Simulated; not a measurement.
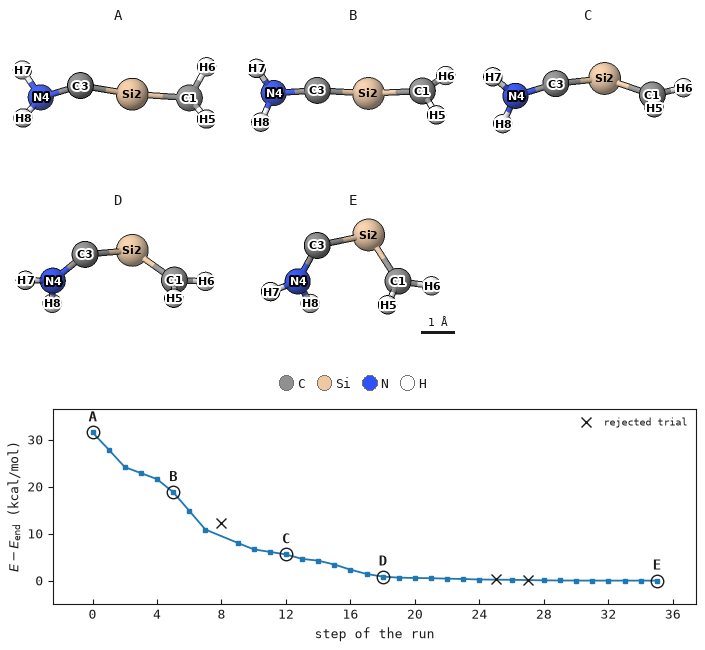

Frames of a relaxation of C₂H₄NSi (charge −1), marked on the history of the run. A ball-and-stick model, seen at a tilt.

Method: RKS PBE0-D4/def2-TZVPD.

The input:
```yaml
crystal:
  periodic: [false, false, false]
  atoms:
    - {symbol: C, position_ang: [-0.821190, 2.251360, -0.118500]}
    - {symbol: Si, position_ang: [-0.184070, 0.579530, -0.046840]}
    - {symbol: C, position_ang: [0.678030, -0.899020, -0.226230]}
    - {symbol: N, position_ang: [0.339750, -2.170280, 0.486230]}
    - {symbol: H, position_ang: [-1.222110, 2.564360, -1.100850]}
    - {symbol: H, position_ang: [-0.133860, 3.036350, 0.248510]}
    - {symbol: H, position_ang: [1.180890, -2.477150, 0.983020]}
    - {symbol: H, position_ang: [0.162560, -2.885150, -0.225350]}
basis:
  gaussian: {orbitals: def2-TZVPD}
total_charge: -1
hamiltonian: {xc: pbe0, dispersion: d4}
relax: {f_tol: 0.005, max_steps: 200}
```

Launched with:
```bash
dft run in.yaml --threads 2 --pin off --events-out ev --progress --plain --max-ram 4352MiB
```

**What happens along the run?**

After 32 accepted moves (35 points after the start) the energy has fallen by 31.5 kcal/mol. Largest force component: 0.99 eV/Å at the start, 0.0037 eV/Å at the end. The line search rejected the trial steps at points 8, 25, 27 of the run, counted from 0. H8 moves most after the best rigid fit: 1.86 Å. Largest moves by element: H 1.86 Å, Si 1.48 Å, C 0.84 Å, N 0.76 Å. Near-neighbour distances that change, for instance: C3–N4 1.496 → 1.307 Å, Si2–C3 1.721 → 1.903 Å, C1–Si2 1.791 → 1.770 Å, C1–H5 1.106 → 1.094 Å. Bond angles that change, for instance: C1–Si2–C3 167.5° → 98.7°, C3–N4–H8 107.5° → 123.0°, C3–N4–H7 107.5° → 122.3°. The run took 2.4 min on 2 threads of Arm Neoverse V2, on a shared host. From step 0 to 5: H7 moves most (0.60 Å), energy −12.7 kcal/mol. From step 5 to 12: H5 moves most (0.68 Å), energy −13.2 kcal/mol. From step 12 to 18: H8 moves most (0.61 Å), energy −4.72 kcal/mol. From step 18 to 35: H8 moves most (0.74 Å), energy −0.86 kcal/mol.

```tsv
step	E − E(0), kcal/mol	largest force component, eV/Å	note
0	0.00	0.9860	
1	-3.63	0.6907	
2	-7.37	0.5677	
3	-8.65	0.7217	
4	-9.93	1.0982	
5	-12.71	1.1744	
6	-16.67	1.0799	
7	-20.66	1.6851	
8	-19.20	2.7422	rejected
9	-23.49	0.7356	
10	-24.88	0.4941	
11	-25.42	0.2794	
13	-26.91	1.1232	
14	-27.29	1.9645	
15	-28.11	1.4781	
17	-30.12	0.6102	
18	-30.68	0.3399	
19	-30.90	0.2053	
21	-31.02	0.0417	
22	-31.11	0.1602	
23	-31.20	0.2274	
24	-31.30	0.2557	
26	-31.36	0.4309	
27	-31.31	0.2253	rejected
28	-31.48	0.0918	
30	-31.53	0.0864	
31	-31.53	0.0523	
32	-31.53	0.0513	
34	-31.54	0.0074	
35	-31.54	0.0037
```
